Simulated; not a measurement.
**Single-point calculation, with input and output: ThGe$_{2}$Pd$_{2}$**

System: ThGe$_{2}$Pd$_{2}$ (5 atoms in the cell).
Method: DFT PBE, scalar-relativistic, plane waves, PAW, no spin polarisation.

Figures and captions count atoms from 1; the log counts them from 0 in places.

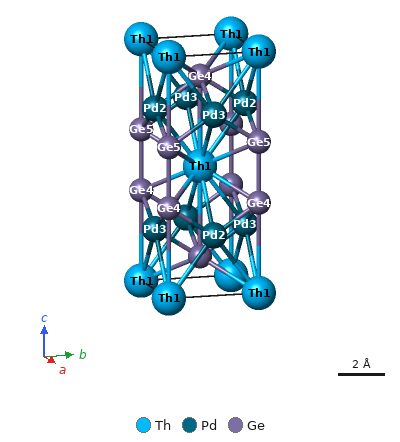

Figure 1. The input geometry (ball-and-stick view of the cell 2 times as large as that of the calculation, set on its symmetry axes, seen slightly off an axis; atoms are numbered from 1 in the order of the input).

**Input**
```yaml
crystal:
  lattice:
    - [-2.0720902295, 2.0720902295, 5.4264145117]
    - [2.0720902295, -2.0720902295, 5.4264145117]
    - [2.0720902295, 2.0720902295, -5.4264145117]
  atoms:
    - { symbol: Th, position: [0.0, 0.0, 0.0] }
    - { symbol: Pd, position: [0.75, 0.25, 0.5] }
    - { symbol: Pd, position: [0.25, 0.75, 0.5] }
    - { symbol: Ge, position: [0.374, 0.374, 0.0] }
    - { symbol: Ge, position: [0.626, 0.626, 0.0] }
basis:
  ecutwfc: 420
  ecutrho_ratio: 4
kpoints:
  mp_grid: { grid: [8, 8, 8] }
hamiltonian:
  xc: pbe
scf:
  occupations: { method: gaussian, width: 0.05 }
output:
  forces: true
  stress: true
  eigenvalues: true
```

Run as:
```bash
dft run input.yaml --threads 8 --pin off --max-ram 12288MiB --backend cpu --events-out ev --progress --plain --runs-dir out
```

**Output**
```
basis.fft_grid_basis auto: the FFT boxes are laid along the combinations [[1, 0, 1], [0, 1, 1], [0, 0, 1]] of the cell's own vectors, 4.144, 4.144 and 6.167 Å long. The dense box has 30×30×45 points. Along the cell's own vectors, as sized, it would have 45×45×45, 2.25 times as many. Of the 16 symmetry operations that the crystal satisfies within crystal.symmetry.tolerance (time reversal apart; of a slab, those that keep its plane) the dense box along the cell's own vectors carries 16, and the one as laid loses 12 of those. basis.fft_grid_basis: typed keeps the cell's own vectors: state it where this run's energies or levels are differenced outside the engine with another run's, or held beside a run that keeps those vectors.
Engine: dft, aarch64-unknown-linux-gnu
Pseudopotentials: kind: paw
Pseudopotential: Th, paw, valence charge 12, recommended cutoff 420 eV (normal), Th.paw
Pseudopotential: Pd, paw, valence charge 18, recommended cutoff 420 eV (normal), Pd.paw
Pseudopotential: Ge, paw, valence charge 14, recommended cutoff 420 eV (normal), Ge.paw
Functional definition: PBE
  parameter kappa = 0.804
  parameter beta = 0.06672455060314922
  exchange = pbe_x(kappa = kappa, mu = beta*pi^2/3)
  correlation = pbe_c(beta = beta)
Crystal: 5 atoms, lattice volume = 93.194 Å³
Basis set: ecut = 420 eV, 1799 PW (Γ), FFT grids on a1+a3, a2+a3, a3, exchange–correlation on 60×60×90 points (8 copies of the dense FFT grid, shifted against one another)
Bands: 46, of which v1, the nominal top of the filled ones, is band 38 counted from 1 (37 counted from 0)
Symmetry: 16 space group operations
Space group: I4/mmm (ITA 139), of the structure as read, at distance tolerance 4.5e-5 Å
k-points: 59 of 512
Non-local potential: Th, projectors of the file, l = 0: 3, l = 1: 2, l = 2: 2, l = 3: 3
Non-local potential: Pd, projectors of the file, l = 0: 2, l = 1: 2, l = 2: 2, l = 3: 1
Non-local potential: Ge, projectors of the file, l = 0: 2, l = 1: 2, l = 2: 3, l = 3: 1
PAW form: soft (Blöchl's): semilocal exchange-correlation on the pseudo side does not see the compensation charge
PAW one-centre angular grid: Th, 590 points (default); XC on 64 Gauss nodes
PAW one-centre angular grid: Pd, 590 points (default); XC on 64 Gauss nodes
PAW one-centre angular grid: Ge, 590 points (default); XC on 64 Gauss nodes
Initial density: superposition of atomic densities (neutral atoms: chi_scale 0, normalization atom), corrected by the library's trained network
Initial wavefunctions: pseudopotential atomic-orbital guess
Functional: x = pbe(κ = 0.804, μ = 0.2195149727645171), c = pbe(β = 0.06672455060314922)
SCF iter   1: F=—  HF=-35773.016260 eV  |F-HF|=—  |Δ(HF+E_count)|=         —  Δρ=3.39e-3  dr2=1.06e-2  ethr=1.77e-3  ⟨swp⟩=5.8  Hψ=9347  notcnv=0
preconditioner: auto → Kerker (q_TF=auto, 2.637 Å⁻¹)  [metal: Δε(μ)=0.012 eV  Ē_g=14.162 eV  σ=0.050 eV  W_gap=0.14  n_scr=32 (ndim 8)  ℏωp=29.3 eV  f_vac=0.000  D(μ)=3.59/eV (n_scr^D=32)]
SCF iter   2: F=—  HF=-35773.016139 eV  |F-HF|=—  |Δ(HF+E_count)|=   1.21e-4  Δρ=1.66e-3  dr2=1.44e-3  ethr=1.39e-5  ⟨swp⟩=2.3  Hψ=3969  notcnv=0  defer=29
SCF iter   3: F=—  HF=-35773.016225 eV  |F-HF|=—  |Δ(HF+E_count)|=   8.54e-5  Δρ=7.88e-4  dr2=5.45e-4  ethr=1.90e-6  ⟨swp⟩=2.2  Hψ=4067  notcnv=0  defer=29
SCF iter   4: F=—  HF=-35773.016215 eV  |F-HF|=—  |Δ(HF+E_count)|=   9.83e-6  Δρ=1.75e-4  dr2=3.37e-5  ethr=7.18e-7  ⟨swp⟩=2.0  Hψ=3494  notcnv=0  defer=29
SCF iter   5: F=—  HF=-35773.016209 eV  |F-HF|=—  |Δ(HF+E_count)|=   5.25e-6  Δρ=5.21e-5  dr2=2.41e-6  ethr=4.43e-8  ⟨swp⟩=2.0  Hψ=4216  notcnv=0  defer=29
SCF iter   6: F=—  HF=-35773.016208 eV  |F-HF|=—  |Δ(HF+E_count)|=   1.57e-6  Δρ=2.36e-5  dr2=6.73e-7  ethr=3.18e-9  ⟨swp⟩=2.0  Hψ=4259  notcnv=0  defer=29
SCF iter   7: F=—  HF=-35773.016208 eV  |F-HF|=—  |Δ(HF+E_count)|=   6.84e-8  Δρ=7.96e-6  dr2=1.39e-7  ethr=8.85e-10  ⟨swp⟩=3.0  Hψ=4565  notcnv=0  defer=29
SCF iter   8: F=-35773.016208 eV  HF=-35773.016208 eV  |F-HF|=4.87e-9  |Δ(HF+E_count)|=   2.37e-8  Δρ=1.85e-6  dr2=6.72e-9  ethr=1.32e-10  ⟨swp⟩=7.5  Hψ=9491  notcnv=0
SCF 1 converged in 8 iterations: F = -35773.016208 eV  dr2 = 6.72e-9
  greatest PAW one-centre occupation: 0.999 electrons in one spin orbital (limit 2), on the Pd atom at site 2 (counted from 0), in its partial waves of l = 0
```

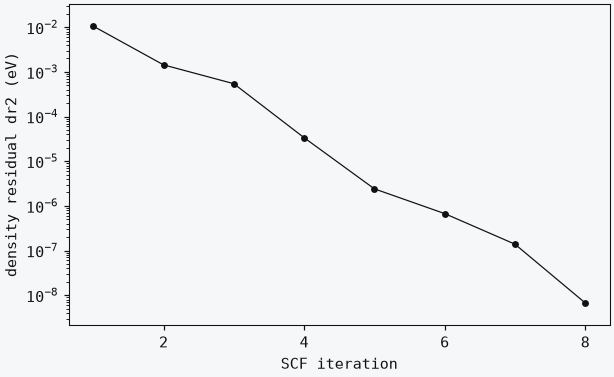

Figure 2. Convergence of the self-consistent field: density residual dr2 against the SCF iteration. The residual falls at every step.

```
SCF converged after 8 iterations
Free energy (F): -35773.016208 eV
Harris-Foulkes:  -35773.016208 eV  (|F-HF|=4.87e-9)
Internal energy: -35773.011745 eV  (E = F + TS)
E sigma→0 (E₀):  -35773.013976 eV
Entropy (-TS):   -0.004463 eV (-0.893 meV/atom)
Fermi energy:    16.525766 eV
--- Per-component energies (eV) ---
  E_band       = -487.862879
  E_kinetic    = 1481.473138
  E_local      = -9886.029949  (includes V_loc(G=0)·N_el)
  E_nonlocal   = 1428.574076
  E_hartree    = 4278.671110
  E_xc         = -881.595079
  E_vxc        = -735.903119  (∫ρ·V_xc dr)
  E_paw        = -23589.861574  (= ΣΔE_a)
  E_vpaw       = -1333.323574  (= ΣTr[D̂ρ^β])
  E_aug_tail   = 0.000914  (compensation charges beyond the density's cutoff)
  E_ewald      = -8604.244382
  E_smearing   = -0.004463  (= −TS)
  E_closure    = -0.000000  (closes the sum)
  Σ components = -35773.016208   (vs F -35773.016208, Δ=0.00e0)
--- Forces (eV/Å), atoms counted from 1 ---
  atom   1  Th    -0.00000000     0.00000000    -0.00000000
  atom   2  Pd     0.00000000    -0.00000000     0.00000000
  atom   3  Pd     0.00000000    -0.00000000     0.00000000
  atom   4  Ge    -0.00000000    -0.00000000     1.41903285
  atom   5  Ge     0.00000000    -0.00000000    -1.41903285
  max |Σ_I F_I| component: 2.22e-16 eV/Å
--- Stress (GPa, compression-positive) ---
        9.540826       0.000000       0.000000
        0.000000       9.540826       0.000000
        0.000000       0.000000      -0.087322
  P = ⅓ Tr σ = 6.3314 GPa (63.314 kbar)
--- Band table (eV; the first three rows and the last of 59) ---
  k-point 0: bands = ["-68.3382", "-68.3225", "-34.1224", "-34.1224", "-34.1169", "-34.0949", "-34.0189", "-34.0189", "-23.2203", "-7.8688", "-7.8369", "-7.8369", "-7.7987", "-7.7987", "-7.7735", "-7.7710", "-7.7709", "-7.7647", "-7.7551", "-1.2055", "-0.9680", "-0.9680", "5.5033", "8.0740", "10.3730", "11.7805", "11.7805", "11.8243", "12.9766", "13.4309", "13.4309", "13.5868", "14.0430", "14.4029", "15.1632", "15.1632", "15.3588", "15.4912", "17.3399", "17.3399", "18.2577", "18.5225", "18.5472", "18.8484", "18.8484", "19.4877"]
  k-point 1: bands = ["-68.3371", "-68.3236", "-34.1242", "-34.1152", "-34.1059", "-34.0964", "-34.0360", "-34.0175", "-23.2167", "-7.8686", "-7.8375", "-7.8371", "-7.7997", "-7.7991", "-7.7727", "-7.7707", "-7.7700", "-7.7654", "-7.7557", "-1.1897", "-1.0506", "-1.0186", "5.8298", "8.0829", "10.6849", "11.4257", "11.9587", "12.0365", "12.6117", "13.0771", "13.6028", "13.7194", "14.0079", "14.1996", "14.2123", "15.4217", "15.5633", "15.8821", "16.4865", "17.6231", "18.4493", "18.5321", "18.6188", "18.7797", "18.8016", "19.0478"]
  k-point 2: bands = ["-68.3343", "-68.3264", "-34.1287", "-34.1112", "-34.1002", "-34.0771", "-34.0660", "-34.0141", "-23.2082", "-7.8681", "-7.8390", "-7.8388", "-7.8020", "-7.7997", "-7.7712", "-7.7698", "-7.7676", "-7.7654", "-7.7575", "-1.2016", "-1.1516", "-1.1383", "6.4870", "8.1240", "10.7598", "11.5723", "12.0972", "12.4383", "12.4415", "12.4740", "13.2860", "13.6501", "13.7900", "13.8187", "13.8269", "15.4577", "15.7495", "16.0506", "16.0651", "18.1326", "18.4593", "18.5593", "18.6280", "18.6491", "18.7011", "18.8084"]
  k-point 58: bands = ["-68.3382", "-68.3225", "-34.1224", "-34.1224", "-34.1170", "-34.0948", "-34.0189", "-34.0189", "-23.2196", "-7.8692", "-7.8373", "-7.8373", "-7.7983", "-7.7983", "-7.7760", "-7.7726", "-7.7660", "-7.7601", "-7.7598", "-1.2720", "-0.9637", "-0.9637", "6.4365", "6.9874", "10.6696", "11.5641", "11.5641", "11.8287", "12.1718", "13.0767", "13.2612", "13.2612", "14.4020", "15.3588", "15.7644", "15.7644", "15.8485", "16.7143", "17.5638", "17.8664", "18.2624", "18.2624", "18.6061", "19.1014", "19.1014", "19.3170"]
```

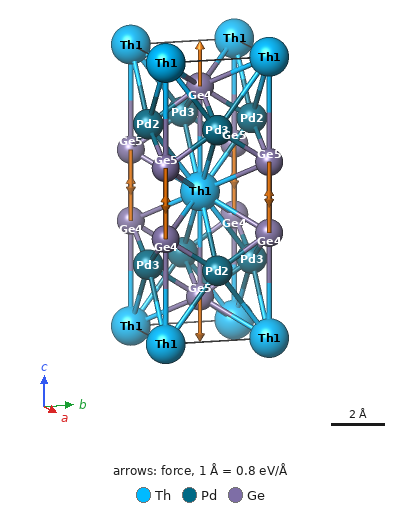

Figure 3. Forces on the atoms as orange arrows (ball-and-stick view of the cell 2 times as large as that of the calculation, set on its symmetry axes, seen slightly off an axis; atoms are numbered from 1 in the order of the input). The largest act on Ge4, Ge5 (1.42 eV/Å). The geometry is not a stationary point of this energy.

**Results in brief**

- outcome: converged
- space group (tolerance 0.01 Å): I4/mmm (139)
- electrons treated: 76
- free energy: −35773.0162 eV
- Fermi energy: 16.526 eV
- gap on the k-point mesh: none (metallic)
- pressure: 6.33 GPa
- largest force (length of the vector): 1.419 eV/Å
- hardware: 8 threads of Arm Neoverse V2, 24 GiB of memory available, shared host
- wall time: 1.7 s (CPU time 12 s)
- peak memory: 0.64 GiB

Spin–orbit coupling is left out, which matters for Th.
